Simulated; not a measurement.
# RbI (SMILES [Rb][I]) at BCCD(T)/def2-TZVPP (core potential)

What is the vertical ionisation energy of RbI at BCCD(T)/def2-TZVPP (core potential)? 

The results are computed with an electronic-structure code.

2 further runs of the same task are left out: 2 set aside as unsound or not needed.

## Step 1: Starting point

RbI: 2 atoms, total charge 0, spin state singlet. As SMILES, `[Rb][I]`. Geometry: the measured bond length.

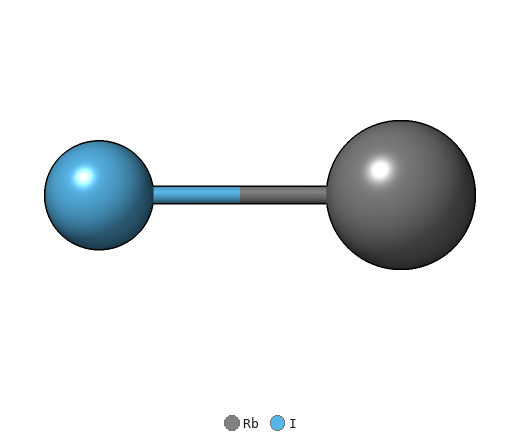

Viewed from a chosen angle; rubidium grey, iodine blue.

## Step 2: The energy at BCCD(T)/def2-TZVPP (core potential)

input.yaml reads:

```yaml
crystal:
  periodic: [false, false, false]
  atoms:
    - {symbol: Rb, position_ang: [0.000000, 0.000000, 0.000000]}
    - {symbol: I, position_ang: [0.000000, 0.000000, 3.176879]}
basis:
  gaussian:
    orbitals: def2-TZVPP
accuracy: high
correlation:
  method: bccd_t
  frozen_orbitals: {I: 4, Rb: 0}
scf:
  omitted_lower_state_checks: [cluster_reference, increment]
```

The run is started by

```bash
dft run input.yaml --threads 1 --pin off --max-ram 3480MiB --events-out events.jsonl --progress --plain --runs-dir runs
```

Log, shortened:

```text
Warning: RAYON_NUM_THREADS=1 ignored (pool sized by the plan → 1); use --threads N
Functional definition: HF
  name "HF"
[...]
1342 factors; integrals over basis functions are off by at most 3.4e-9 eV
[...]
mean field -8722.77754705 eV, -320.5561623429 hartree, gradient 1.5e-8 eV, S^2 0.000000; 0 other end points of the search recorded, 0 dependent functions left out
4 core orbitals not correlated: weight in the atoms' cores, before any rotation towards them, 1.000 or more for the frozen orbitals, at most 0.000 for the correlated occupied ones
reference -8722.77754705 eV, -320.5561623429 hartree; 13, 13 occupied and 73, 73 virtual orbitals, 1342 factors
second order -16.16882891 eV of doubles, -0.00000000 eV of singles
cycle   1  -15.32085483 eV  change    8.5e-1 eV  update   6.5e-2
[...]
cycle  20  -15.65790773 eV  change  -6.6e-10 eV  update   1.6e-9
perturbative correction -0.31737696 eV, -0.0116633883 hartree
Total energy: -8738.75283174 eV, -321.1432432269 hartree
Checks for a lower state left out: cluster_reference, increment
```

Wall time 14 s (1 thread of Arm Neoverse V1, shared host); peak memory 0.57 GiB.

## Step 3: The doublet cation at the same level

in.yaml reads:

```yaml
crystal:
  periodic: [false, false, false]
  atoms:
    - {symbol: Rb, position_ang: [0.000000, 0.000000, 0.000000]}
    - {symbol: I, position_ang: [0.000000, 0.000000, 3.176879]}
basis:
  gaussian: {orbitals: def2-TZVPP}
total_charge: 1
magnetization: {spin_polarized: true, initial_magnetization: 1}
correlation: {method: bccd_t, frozen_orbitals: {I: 4, Rb: 0}}
accuracy: high
scf: {omitted_lower_state_checks: [cluster_reference, increment]}
```

The run is started by

```bash
dft run in.yaml --threads 1 --pin off --max-ram 3480MiB --events-out events.jsonl --progress --plain --runs-dir runs
```

Log, shortened:

```text
Warning: RAYON_NUM_THREADS=1 ignored (pool sized by the plan → 1); use --threads N
[... 2 set-up lines as earlier in the session ...]
[...]
1342 factors; integrals over basis functions are off by at most 3.4e-9 eV
[...]
mean field -8716.18705573 eV, -320.3139662542 hartree, gradient 6.2e-8 eV, S^2 0.759736; 9 other end points of the search recorded, 0 dependent functions left out
4 core orbitals not correlated: weight in the atoms' cores, before any rotation towards them, 1.000 or more for the frozen orbitals, at most 0.000 for the correlated occupied ones
reference -8716.18705573 eV, -320.3139662542 hartree; 13, 12 occupied and 73, 74 virtual orbitals, 1342 factors
second order -15.20517356 eV of doubles, -0.00000000 eV of singles
cycle   1  -14.55668601 eV  change    6.5e-1 eV  update   6.1e-2
[...]
cycle  18  -14.86323648 eV  change   -2.9e-9 eV  update  9.9e-10
perturbative correction -0.25806909 eV, -0.0094838641 hartree
Total energy: -8731.30836129 eV, -320.8696639842 hartree
Checks for a lower state left out: cluster_reference, increment
```

Wall time 46 s (1 thread of Arm Neoverse V1, shared host); peak memory 1.1 GiB.

## Step 4: What came out

At BCCD(T)/def2-TZVPP (core potential), 4 core orbitals frozen:

| quantity | value |
| --- | --- |
| singlet RbI: total energy | -321.14324 Eh |
| singlet RbI: correlation energy (4 core orbitals frozen) | -587.1 mEh |
| singlet RbI: (T) correction | -11.66 mEh |
| doublet cation: total energy | -320.86966 Eh |
| doublet cation: correlation energy (4 core orbitals frozen) | -555.7 mEh |
| doublet cation: (T) correction | -9.48 mEh |
| doublet cation: ⟨S²⟩ of the reference determinant | 0.760 |
| vertical ionisation energy (to the doublet cation) | 7.444 eV |

**Reading.** The vertical ionisation energy comes to 7.44 eV (172 kcal/mol). The triples (singlet RbI) make up 2.0 % of the correlation energy. The triples (doublet cation) make up 1.7 % of the correlation energy.
